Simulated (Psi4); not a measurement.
# Single-point calculation of C₄F₆

System: C₄F₆, SMILES FC1=C(F)C(F)(F)C1(F)F.
Method: wB97X-D/def2-SVP, RKS (Psi4 1.11).

The geometry comes from this level: PBE0-D4/def2-TZVP.

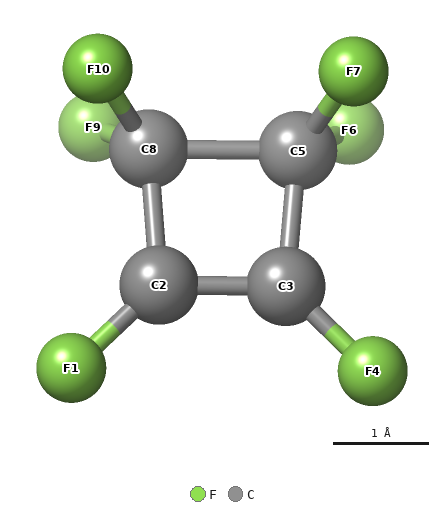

**Figure 1.** The input geometry (ball-and-stick view, seen at a tilt; atoms are numbered from 1 in the order of the input). Bond lengths as drawn: C–C 1.33 to 1.57 Å and C–F 1.30 to 1.34 Å.

Input file (job.py)
```python
import psi4

psi4.set_memory(1600000000)
psi4.set_num_threads(1)
psi4.core.set_output_file('psi4.out', False)

molecule = psi4.geometry("""
F     -0.13628705    -4.37704034     1.44305156
C     -0.16542662    -2.09721805     0.52351083
C     -1.14579764    -1.01765531    -1.53339937
F     -2.46786894    -1.80952615    -3.44886356
C     -0.18375697     1.56633729    -0.90618037
F     -1.93069539     3.34194286    -0.44748715
F      1.51512571     2.55768762    -2.50180842
C      0.96842795     0.29778304     1.51055258
F      0.05028561     1.16108553     3.70754817
F      3.49595554     0.37660352     1.65305682
units au
symmetry c1
""")

options = {'basis': 'def2-SVP'}
psi4.set_options(options)

e, wfn = psi4.energy('wb97x-d', return_wfn=True)
print('E =', round(e, 9))
```

Machine: 1 thread of Intel Xeon (Granite Rapids), 64 GiB of memory available, shared host.

Launch command:
```bash
python job.py
```

Log
```
=> Loading Basis Set <=

    Name: DEF2-SVP
    Role: ORBITAL
    Keyword: BASIS

   => WB97X-D: Empirical Dispersion <=

    Chai and Head-Gordon Dispersion Correction

        s6 =       1.000000

         ---------------------------------------------------------
                                   SCF
                              RKS Reference
                        1 Threads,   1525 MiB Core
         ---------------------------------------------------------

  ==> Geometry <==

    Molecular point group: c1
    Full point group: C1

    Geometry (in Bohr), charge = 0, multiplicity = 1:

       Center              X                  Y                   Z               Mass
    ------------   -----------------  -----------------  -----------------  -----------------
         F           -0.159031074145    -4.431076092276     1.425534428280    18.998403162730
         C           -0.188170644145    -2.151253802276     0.505993698280    12.000000000000
         C           -1.168541664145    -1.071691062276    -1.550916501720    12.000000000000
         F           -2.490612964145    -1.863561902276    -3.466380691720    18.998403162730
         C           -0.206500994145     1.512301537724    -0.923697501720    12.000000000000
         F           -1.953439414145     3.287907107724    -0.465004281720    18.998403162730
         F            1.492381685855     2.503651867724    -2.519325551720    18.998403162730
         C            0.945683925855     0.243747287724     1.493035448280    12.000000000000
         F            0.027541585855     1.107049777724     3.690031038280    18.998403162730
         F            3.473211515855     0.322567767724     1.635539688280    18.998403162730

  Running in c1 symmetry.

  Rotational constants: A =      0.04929  B =      0.04844  C =      0.03291 [cm^-1]
  Rotational constants: A =   1477.70331  B =   1452.23229  C =    986.64868 [MHz]
  Nuclear repulsion =  597.085670754075636

  Charge       = 0
  Multiplicity = 1
  Electrons    = 78
  Nalpha       = 39
  Nbeta        = 39

  ==> Algorithm <==

  SCF Algorithm Type is DF.
  DIIS enabled.
  MOM disabled.
  Fractional occupation disabled.
  Guess Type is SAD.
  Energy threshold   = 1.00e-06
  Density threshold  = 1.00e-06
  Integral threshold = 1.00e-12

  ==> Primary Basis <==

  Basis Set: DEF2-SVP
    Blend: DEF2-SVP
    Number of shells: 60
    Number of basis functions: 140
    Number of Cartesian functions: 150
    Spherical Harmonics?: true
    Max angular momentum: 2

  ==> DFT Potential <==

   => LibXC <=

    Version 7.1.2

   => Composite Functional: WB97X-D <=

    wB97X-D Hyb-GGA Exchange-Correlation Functional

    Deriv               =              1
    GGA                 =           TRUE
    Meta                =          FALSE

    Exchange Hybrid     =           TRUE
    MP2 Hybrid          =          FALSE

   => Exchange-Correlation Functionals <=

    1.0000   wB97X-D range-separated functional

   => Exact (HF) Exchange <=

    0.7780            HF,LR [omega = 0.2000]
    0.2220               HF

   => LibXC Density Thresholds  <==

    XC_HYB_GGA_XC_WB97X_D:  1.00E-14

   => Molecular Quadrature <=

    Radial Scheme          =       TREUTLER
    Pruning Scheme         =           NONE
    Nuclear Scheme         =       TREUTLER

    Blocking Scheme        =         OCTREE
    BS radius alpha        =              1
    Pruning alpha          =              1
    Radial Points          =             75
    Spherical Points       =            302
    Total Points           =         211385
    Total Blocks           =           1617
    Max Points             =            256
    Max Functions          =            134
    Weights Tolerance      =       1.00E-15

   => Loading Basis Set <=

    Name: (DEF2-SVP AUX)
    Role: JKFIT
    Keyword: DF_BASIS_SCF

  ==> Integral Setup <==

  DFHelper Memory: AOs need 0.320 GiB; user supplied 0.521 GiB.
  SCF_SUBTYPE=INCORE selected. In-core MEM_DF algorithm will be used.
  Using in-core AOs.

  ==> MemDFJK: Density-Fitted J/K Matrices <==

    J tasked:                   Yes
    K tasked:                   Yes
    wK tasked:                  Yes
    Omega:                2.000E-01
    Memory [MiB]:               533
    Algorithm:                 Core
    Schwarz Cutoff:           1E-12
    Mask sparsity (%):       6.5918
    Fitting Condition:        1E-10

   => Auxiliary Basis Set <=

  Basis Set: (DEF2-SVP AUX)
    Blend: DEF2-UNIVERSAL-JKFIT
    Number of shells: 250
    Number of basis functions: 762
    Number of Cartesian functions: 914
    Spherical Harmonics?: true
    Max angular momentum: 4

  Cached 100.0% of DFT collocation blocks in 0.597 [GiB].

  Minimum eigenvalue in the overlap matrix is 1.7769856492E-04.
  Reciprocal condition number of the overlap matrix is 3.1227019276E-05.
    Using symmetric orthogonalization.

  ==> Pre-Iterations <==

  SCF Guess: Superposition of Atomic Densities via on-the-fly atomic UHF (no occupation information).

   -------------------------
    Irrep   Nso     Nmo
   -------------------------
     A        140     140
   -------------------------
    Total     140     140
   -------------------------

  ==> Iterations <==

                           Total Energy        Delta E     RMS |[F,P]|

   @DF-RKS iter SAD:  -750.57185798216631   -7.50572e+02   0.00000e+00
   @DF-RKS iter   1:  -750.50651559622293    6.53424e-02   3.96302e-03 DIIS/ADIIS
   @DF-RKS iter   2:  -750.53039607930441   -2.38805e-02   3.69423e-03 DIIS/ADIIS
   @DF-RKS iter   3:  -750.60799253098446   -7.75965e-02   6.11013e-04 DIIS/ADIIS
   @DF-RKS iter   4:  -750.61063605998163   -2.64353e-03   1.04202e-04 DIIS/ADIIS
   @DF-RKS iter   5:  -750.61071299539049   -7.69354e-05   5.99333e-05 DIIS
   @DF-RKS iter   6:  -750.61073690935086   -2.39140e-05   9.81294e-06 DIIS
   @DF-RKS iter   7:  -750.61073768275764   -7.73407e-07   1.97915e-06 DIIS
   @DF-RKS iter   8:  -750.61073774514034   -6.23827e-08   7.67578e-07 DIIS
  Energy and wave function converged.

  ==> Post-Iterations <==

   Electrons on quadrature grid:
      Ntotal   =   78.0000406761 ; deviation = 4.068e-05

    Orbital Energies [Eh]
    ---------------------

    Doubly Occupied:

       1A    -24.892381     2A    -24.892195     3A    -24.858865
       4A    -24.858852     5A    -24.858735     6A    -24.858721
       7A    -10.504872     8A    -10.504857     9A    -10.440881
      10A    -10.440111    11A     -1.397625    12A     -1.385639
      13A     -1.384297    14A     -1.374872    15A     -1.324035
      16A     -1.313695    17A     -1.045109    18A     -0.817237
      19A     -0.807728    20A     -0.735606    21A     -0.730536
      22A     -0.707899    23A     -0.701036    24A     -0.671048
      25A     -0.662058    26A     -0.661558    27A     -0.629968
      28A     -0.605150    29A     -0.588624    30A     -0.584702
      31A     -0.574881    32A     -0.557179    33A     -0.538710
      34A     -0.530784    35A     -0.515576    36A     -0.515081
      37A     -0.497000    38A     -0.425611    39A     -0.397894

    Virtual:

      40A      0.036825    41A      0.104484    42A      0.165500
      43A      0.235760    44A      0.240261    45A      0.241076
      46A      0.265901    47A      0.304427    48A      0.384248
      49A      0.426519    50A      0.433723    51A      0.489836
      52A      0.494709    53A      0.518593    54A      0.535815
      55A      0.567287    56A      0.570144    57A      0.608822
      58A      0.609012    59A      0.612625    60A      0.688097
      61A      0.750007    62A      0.756214    63A      0.762902
      64A      0.775851    65A      0.863394    66A      0.957249
      67A      1.110725    68A      1.124215    69A      1.158726
      70A      1.196838    71A      1.205408    72A      1.242203
      73A      1.262054    74A      1.294658    75A      1.341574
      76A      1.394520    77A      1.397646    78A      1.430676
      79A      1.449478    80A      1.467184    81A      1.474154
      82A      1.483332    83A      1.505803    84A      1.517362
      85A      1.563879    86A      1.576891    87A      1.646703
      88A      1.680488    89A      1.718492    90A      1.731711
      91A      1.860647    92A      1.869654    93A      1.917179
      94A      1.927097    95A      1.962541    96A      1.984559
      97A      2.004604    98A      2.074387    99A      2.124221
     100A      2.134232   101A      2.136582   102A      2.210020
     103A      2.217205   104A      2.303435   105A      2.357215
     106A      2.361353   107A      2.378686   108A      2.493640
     109A      2.617354   110A      2.766024   111A      3.093523
     112A      3.101210   113A      3.107817   114A      3.113755
     115A      3.118834   116A      3.122002   117A      3.126560
     118A      3.132036   119A      3.137117   120A      3.157310
     121A      3.160377   122A      3.172710   123A      3.180266
     124A      3.235552   125A      3.311352   126A      3.338065
     127A      3.377006   128A      3.439357   129A      3.451521
     130A      3.470662   131A      3.522004   132A      3.551893
     133A      3.638435   134A      3.769558   135A      3.774494
     136A      3.830654   137A      3.864151   138A      3.906118
     139A      3.983914   140A      4.082553

    Final Occupation by Irrep:
              A
    DOCC [    39 ]
    NA   [    39 ]
    NB   [    39 ]

  @DF-RKS Final Energy:  -750.61073774514034

   => Energetics <=

    Nuclear Repulsion Energy =            597.0856707540756361
    One-Electron Energy =               -2227.0557082897803411
    Two-Electron Energy =                 938.9884409419931899
    DFT Exchange-Correlation Energy =     -59.6249706318068107
    Empirical Dispersion Energy =          -0.0041705196220258
    VV10 Nonlocal Energy =                  0.0000000000000000
    Total Energy =                       -750.6107377451403408

Computation Completed

Properties will be evaluated at   0.000000,   0.000000,   0.000000 [a0]

Properties computed using the SCF density matrix

 Multipole Moments:

 ------------------------------------------------------------------------------------
     Multipole            Electronic (a.u.)      Nuclear  (a.u.)        Total (a.u.)
 ------------------------------------------------------------------------------------

 L = 1.  Multiply by 2.5417464519 to convert [e a0] to [Debye]
 Dipole X            :         -0.0025429           -0.1947142           -0.1972571
 Dipole Y            :         -0.0060822           -0.4625295           -0.4686117
 Dipole Z            :         -0.0019964           -0.1499575           -0.1519539
 Magnitude           :                                                    0.5306574

 ------------------------------------------------------------------------------------

	total time  =          9 seconds =       0.15 minutes
```

Standard output
```
E = -750.610737745
```

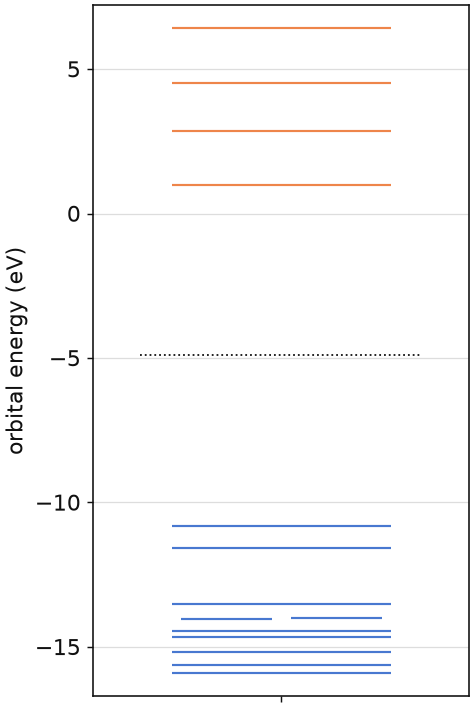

**Figure 2.** Orbital energies near the frontier; the dotted line parts filled from empty levels, and levels within 0.02 eV of each other stand side by side. Highest filled −10.83 eV, lowest empty 1.00 eV, 11.83 eV apart.

Key numbers

```json
{"quantity": "outcome", "value": "converged"}
{"quantity": "total energy", "value": "−750.610738 hartree"}
{"quantity": "dispersion energy", "value": "−0.004171 hartree"}
{"quantity": "basis functions", "value": "140"}
{"quantity": "HOMO", "value": "−10.83 eV"}
{"quantity": "LUMO", "value": "1.00 eV"}
{"quantity": "dipole moment", "value": "1.35 D"}
{"quantity": "wall time", "value": "9.3 s"}
{"quantity": "peak memory", "value": "1.2 GiB"}
```
